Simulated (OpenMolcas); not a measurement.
# A workflow on PH2 (SMILES [PH2])

Aim: the energy (UHF/3-21G), then the energy (CASSCF(3,3)/3-21G), then the energy (CASPT2(3,3)/3-21G), then the energy (SC-NEVPT2(3,3)/3-21G), then the energy (MRCI(3,3)/3-21G) of PH2. 

Program for the calculation: OpenMolcas 26.06.

## (1) The molecule

PH2 has 3 atoms, charge 0, and is taken as a doublet. SMILES: `[PH2]`. The P1–H2 distance was set to 1.780 Å, away from the relaxed value.

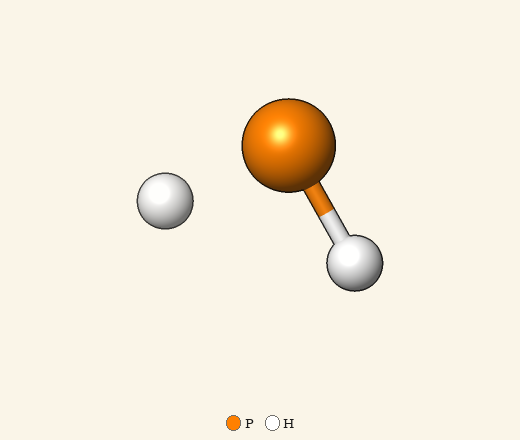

Viewed from a chosen angle; phosphorus orange, hydrogen white.

## (2) A single-point energy at UHF/3-21G (run 1)

The input, step1.input:

```
* H2P Hartree-Fock
>>> EXPORT MOLCAS_PRINT=2
&GATEWAY
BasLib
$CurrDir
Coord
3
angstrom
P        0.628500      -0.649576       0.278574
H        0.114640       1.051490       0.176750
H       -0.537600      -1.082326      -0.414606
Basis
3-21G
Group
NoSym
&SEWARD
&SCF
UHF
Spin
2
Scramble
0.25
PrOrbitals
1 1
```

The basis set 3-21G is read from a file made from the Basis Set Exchange's data (not shown).

Started as:

```console
$ export MOLCAS_MEM=1860
$ pymolcas step1.input > step1.log
```

The log of the run:

```text
--- Start Module: gateway ---
[...]
--- Stop Module: gateway /rc=_RC_ALL_IS_WELL_ ---
--- Start Module: seward ---
[...]
      Basis functions           17
--- Stop Module: seward /rc=_RC_ALL_IS_WELL_ ---
--- Start Module: scf ---
[...]
       Convergence after  15 Iterations
[...]
::    Total SCF energy                               -340.0943390875
[...]
      Total spin, S                                     0.5301536108
[...]
      Total electronic charge=   17.000000
      Total            charge=   -0.000000
[...]
      Dipole Moment (debye):
      Origin of the operator (angstrom)=    0.5772   -0.6108    0.2543
                   X= -7.5018E-01               Y= -3.8769E-02               Z= -4.2014E-01           Total=  8.6069E-01
      Quadrupole Moment (debye*angstrom):
[...]
--- Stop Module: scf /rc=_RC_ALL_IS_WELL_ ---
[...]
```

Run time: 1.5 s. Hardware: 1 thread of Arm Neoverse V2, shared host; peak memory 0.37 GiB.

## (3) A single-point energy at CASSCF(3,3)/3-21G (run 2)

The input, step2.inp:

```
>>> EXPORT MOLCAS_PRINT=2
&GATEWAY
BasLib = $CurrDir
Coord
3
angstrom
P        0.628500      -0.649576       0.278574
H        0.114640       1.051490       0.176750
H       -0.537600      -1.082326      -0.414606
Basis = 3-21G
Group = NoSym
&SEWARD
&RASSCF
FileOrb = $CurrDir/step1.UnaOrb
Spin = 2
Nactel = 3 0 0
Inactive = 7
Ras2 = 3
OrbListing = Nothing
OrbAppear = Compact
```

The basis set 3-21G is read from a file made from the Basis Set Exchange's data (not shown).

Started as:

```console
$ export MOLCAS_MEM=1860
$ pymolcas step2.inp > step2.log
```

The log of the run:

```text
--- Start Module: gateway ---
[...]
--- Stop Module: gateway /rc=_RC_ALL_IS_WELL_ ---
--- Start Module: seward ---
[...]
      Basis functions           17
--- Stop Module: seward /rc=_RC_ALL_IS_WELL_ ---
--- Start Module: rasscf ---
[...]
      Number of active orbitals                  3
[...]
      Spin quantum number                      0.5
[...]
      Active orbitals                            3
[...]
      Number of CSFs                             8
[...]
      Number of root(s) required                 1
[...]
      Convergence after 11 iterations
[...]
      printout of CI-coefficients larger than  0.05 for root  1
      energy=    -340.120298
      conf/sym  111     Coeff  Weight
             1  2u0  -0.97866 0.95778
             4  udu  -0.05758 0.00331
             8  0u2  -0.19442 0.03780
      Natural orbitals and occupation numbers for root  1
      sym 1:   1.919982   1.000000   0.080018
      ************************************************************************************************************************
      *                                                    Final results                                                     *
[...]
::    RASSCF root number  1 Total energy:   -340.12029761
[...]
      Total electronic charge=   17.000000
      Total            charge=   -0.000000
[...]
      Dipole Moment (debye):
      Origin of the operator (angstrom)=    0.5772   -0.6108    0.2543
                   X= -7.6115E-01               Y=  3.6353E-02               Z= -4.1812E-01           Total=  8.6920E-01
      Quadrupole Moment (debye*angstrom):
[...]
--- Stop Module: rasscf /rc=_RC_ALL_IS_WELL_ ---
[...]
```

It took 1.5 s on 1 thread of Arm Neoverse V2, shared host; peak memory 0.37 GiB.

## (4) A single-point energy at CASPT2(3,3)/3-21G (run 3)

The input, step3.input:

```
&GATEWAY
BasLib=$CurrDir
Coord
3
angstrom
P        0.628500      -0.649576       0.278574
H        0.114640       1.051490       0.176750
H       -0.537600      -1.082326      -0.414606
Basis=3-21G
Group=NoSym
&SEWARD
&RASSCF
FileOrb=$CurrDir/step2.RasOrb
Spin=2
Nactel=3 0 0
Inactive=7
Ras2=3
OrbListing=Nothing
OrbAppear=Compact
&CASPT2
Imaginary=0.1
Frozen=5
```

The basis set 3-21G is read from a file made from the Basis Set Exchange's data (not shown).

Started as:

```console
$ export MOLCAS_MEM=1860
$ pymolcas step3.input > step3.log
```

The log of the run:

```text
--- Start Module: gateway ---
[...]
--- Stop Module: gateway /rc=_RC_ALL_IS_WELL_ ---
[...]
      Basis functions           17
[...]
--- Start Module: rasscf ---
[...]
      Number of active orbitals                  3
[...]
      Spin quantum number                      0.5
[...]
      Active orbitals                            3
[...]
      Number of CSFs                             8
[...]
      Number of root(s) required                 1
[...]
      Convergence after  4 iterations
[...]
      printout of CI-coefficients larger than  0.05 for root  1
      energy=    -340.120298
      conf/sym  111     Coeff  Weight
             1  2u0  -0.97866 0.95778
             4  udu  -0.05757 0.00331
             8  0u2  -0.19442 0.03780
      Natural orbitals and occupation numbers for root  1
      sym 1:   1.919982   1.000000   0.080018
      ************************************************************************************************************************
      *                                                    Final results                                                     *
[...]
::    RASSCF root number  1 Total energy:   -340.12029761
[...]
      Total electronic charge=   17.000000
      Total            charge=   -0.000000
[...]
      Dipole Moment (debye):
      Origin of the operator (angstrom)=    0.5772   -0.6108    0.2543
                   X= -7.6112E-01               Y=  3.6327E-02               Z= -4.1812E-01           Total=  8.6916E-01
      Quadrupole Moment (debye*angstrom):
[...]
--- Stop Module: rasscf /rc=_RC_ALL_IS_WELL_ ---
--- Start Module: caspt2 ---
[...]
 ###    WARNING: User changed nr of frozen orbitals.                         ###
 ###############################################################################
[...]
      E2 (Variational):          -0.0366664789
      Total energy:            -340.1569640869
[...]
      Reference weight:           0.98200
[...]
::    CASPT2 Root  1     Total energy:   -340.15696409
[...]
--- Stop Module: caspt2 /rc=_RC_ALL_IS_WELL_ ---
[...]
```

Wall time 1.5 s (1 thread of Arm Neoverse V2, shared host); peak memory 0.37 GiB.

## (5) A single-point energy at SC-NEVPT2(3,3)/3-21G (run 4)

The input, step4.inp:

```
* H2P NEVPT2
>>> EXPORT MOLCAS_PRINT=2

&gateway
 baslib = $CurrDir
 coord
 3
 angstrom
 P        0.628500      -0.649576       0.278574
 H        0.114640       1.051490       0.176750
 H       -0.537600      -1.082326      -0.414606
 basis = 3-21G
 group = NoSym

&seward

&rasscf
 fileorb = $CurrDir/step2.RasOrb
 spin = 2
 nactel = 3 0 0
 inactive = 7
 ras2 = 3
 orblisting = Nothing
 orbappear = Compact

&caspt2
 sc-nevpt2
 frozen = 5
```

The basis set 3-21G is read from a file made from the Basis Set Exchange's data (not shown).

Started as:

```console
$ export MOLCAS_MEM=1860
$ pymolcas step4.inp > step4.log
```

The log of the run:

```text
--- Start Module: gateway ---
[...]
--- Stop Module: gateway /rc=_RC_ALL_IS_WELL_ ---
[...]
      Basis functions           17
[...]
--- Start Module: rasscf ---
[...]
      Number of active orbitals                  3
[...]
      Spin quantum number                      0.5
[...]
      Active orbitals                            3
[...]
      Number of CSFs                             8
[...]
      Number of root(s) required                 1
[...]
      Convergence after  4 iterations
[...]
      printout of CI-coefficients larger than  0.05 for root  1
      energy=    -340.120298
      conf/sym  111     Coeff  Weight
             1  2u0  -0.97866 0.95778
             4  udu  -0.05757 0.00331
             8  0u2  -0.19442 0.03780
      Natural orbitals and occupation numbers for root  1
      sym 1:   1.919982   1.000000   0.080018
      ************************************************************************************************************************
      *                                                    Final results                                                     *
[...]
::    RASSCF root number  1 Total energy:   -340.12029761
[...]
      Total electronic charge=   17.000000
      Total            charge=   -0.000000
[...]
      Dipole Moment (debye):
      Origin of the operator (angstrom)=    0.5772   -0.6108    0.2543
                   X= -7.6112E-01               Y=  3.6327E-02               Z= -4.1812E-01           Total=  8.6916E-01
      Quadrupole Moment (debye*angstrom):
[...]
--- Stop Module: rasscf /rc=_RC_ALL_IS_WELL_ ---
--- Start Module: caspt2 ---
[...]
 ###    WARNING: User changed nr of frozen orbitals.                         ###
 ###############################################################################
[...]
      E2 (Variational):          -0.0366606982
[...]
      E2 (Variational):          -0.0365786048
      Total energy:            -340.1568762128
[...]
      Reference weight:           0.98178
[...]
::    SC-NEVPT2 Root  1     Total energy:   -340.15687621
[...]
--- Stop Module: caspt2 /rc=_RC_ALL_IS_WELL_ ---
[...]
```

It took 1.4 s on 1 thread of Arm Neoverse V2, shared host; peak memory 0.37 GiB.

## (6) The energy at MRCI(3,3)/3-21G (run 5)

The input, step5.inp:

```
&GATEWAY
  BasLib
  $CurrDir
  Coord
  3
  angstrom
  P        0.628500      -0.649576       0.278574
  H        0.114640       1.051490       0.176750
  H       -0.537600      -1.082326      -0.414606
  Basis
  3-21G
  Group
  NoSym

&SEWARD

&RASSCF
  FileOrb
  $CurrDir/step2.RasOrb
  Spin
  2
  Nactel
  3 0 0
  Inactive
  7
  Ras2
  3
  OrbListing
  Nothing
  OrbAppear
  Compact

&MOTRA
  LumOrb
  Frozen
  5

&GUGA
  Electrons
  7
  Spin
  2
  Inactive
  2
  Active
  3
  CIAll
  1

&MRCI
  SDCI
```

The basis set 3-21G is read from a file made from the Basis Set Exchange's data (not shown).

Started as:

```console
$ export MOLCAS_MEM=1860
$ pymolcas step5.inp > step5.log
```

The log of the run:

```text
--- Start Module: gateway ---
[...]
--- Stop Module: gateway /rc=_RC_ALL_IS_WELL_ ---
[...]
      Basis functions           17
[...]
      Number of active orbitals                  3
[...]
      Spin quantum number                      0.5
[...]
      Active orbitals                            3
[...]
      Number of CSFs                             8
[...]
      Number of root(s) required                 1
[...]
      Convergence after  4 iterations
[...]
      printout of CI-coefficients larger than  0.05 for root  1
      energy=    -340.120298
      conf/sym  111     Coeff  Weight
             1  2u0  -0.97866 0.95778
             4  udu  -0.05757 0.00331
             8  0u2  -0.19442 0.03780
      Natural orbitals and occupation numbers for root  1
      sym 1:   1.919982   1.000000   0.080018
      ************************************************************************************************************************
      *                                                    Final results                                                     *
[...]
::    RASSCF root number  1 Total energy:   -340.12029761
[...]
      Dipole Moment (debye):
      Origin of the operator (angstrom)=    0.5772   -0.6108    0.2543
                   X= -7.6112E-01               Y=  3.6327E-02               Z= -4.1812E-01           Total=  8.6916E-01
      Quadrupole Moment (debye*angstrom):
[...]
      *** WARNING: Default frozen orbitals is overwritten by user input.
      *** Default values:   5
[...]
--- Start Module: guga ---
[...]
--- Stop Module: guga /rc=_RC_ALL_IS_WELL_ ---
--- Start Module: mrci ---
[...]
       (But an ACPF correction will be computed)
       USE THE DEFAULT ACPF G-VALUE GFAC=  0.28571428571428570
[...]
                      CI ENERGY:  -340.16832473
[...]
                ACPF CORRECTION:    -0.00117060
[...]
      Total electronic charge=   17.000000
      Total            charge=   -0.000000
[...]
     ACPF CORRECTION:     -0.00117060
[...]
  CI State   1     Total energy:   -340.16832473     QDav:     -0.00165498     QACPF:     -0.00117060
[...]
--- Stop Module: mrci /rc=_RC_ALL_IS_WELL_ ---
[...]
```

Run time: 1.6 s. Hardware: 1 thread of Arm Neoverse V2, shared host; peak memory 0.37 GiB.

## (7) Outcome

```
                                                   quantity          value
                             run 1, UHF/3-21G: total energy  -340.09434 Eh
                            run 1, UHF/3-21G: dipole moment         0.86 D
       run 1, UHF/3-21G: HOMO energy (highest over α and β)      -10.50 eV
        run 1, UHF/3-21G: LUMO energy (lowest over α and β)        0.89 eV
                                     run 1, UHF/3-21G: ⟨S²⟩          0.811
                     run 2, CASSCF(3,3)/3-21G: total energy  -340.12030 Eh
   run 2, CASSCF(3,3)/3-21G: dipole moment (CASSCF density)         0.87 D
                     run 3, CASPT2(3,3)/3-21G: total energy  -340.15696 Eh
   run 3, CASPT2(3,3)/3-21G: dipole moment (CASSCF density)         0.87 D
                  run 4, SC-NEVPT2(3,3)/3-21G: total energy  -340.15688 Eh
run 4, SC-NEVPT2(3,3)/3-21G: dipole moment (CASSCF density)         0.87 D
                       run 5, MRCI(3,3)/3-21G: total energy  -340.16832 Eh
     run 5, MRCI(3,3)/3-21G: dipole moment (CASSCF density)         0.87 D
```

In words: Mulliken charges (run 1, UHF/3-21G) run from -0.08 on H3 to +0.12 on P1. Mulliken charges (run 5, MRCI(3,3)/3-21G) of the CASSCF density run from -0.08 on H3 to +0.10 on P1; they depend strongly on the basis.
